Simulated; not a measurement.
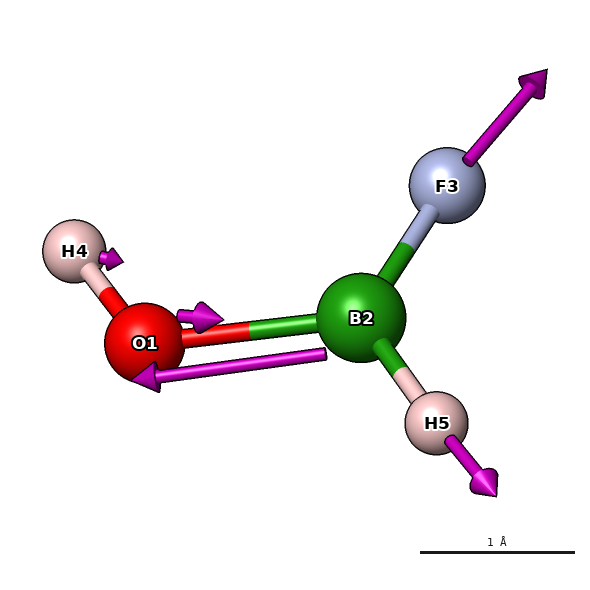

Arrows show the forces on the atoms, 0.2 Å of arrow for 1 eV/Å; forces under a tenth of the largest aren't drawn. Level of theory: RHF-CCSD(T) (frozen core)/def2-TZVPP.

### On which atom is the force largest, and how large is it?

On B2: 6.55 eV/Å.

### Along which bond is the force strongest?

O1–B2, now 1.436 Å: the forces pull its atoms together, so a first step downhill shortens it.

List the force components in the frame of the picture (x right, y up, z towards the viewer), in eV/Å.

| atom | Fx | Fy | Fz |
| --- | --- | --- | --- |
| O1 | 1.48 | −0.14 | 0.83 |
| B2 | −6.38 | −0.88 | −1.20 |
| F3 | 2.62 | 3.05 | −2.07 |
| H4 | 0.76 | −0.16 | 0.28 |
| H5 | 1.53 | −1.87 | 2.16 |

Time and hardware: the CCSD(T)/def2-TZVPP run behind this (5 atoms in its input) needed 31 s on 4 threads (processor not recorded). The program was a development build.
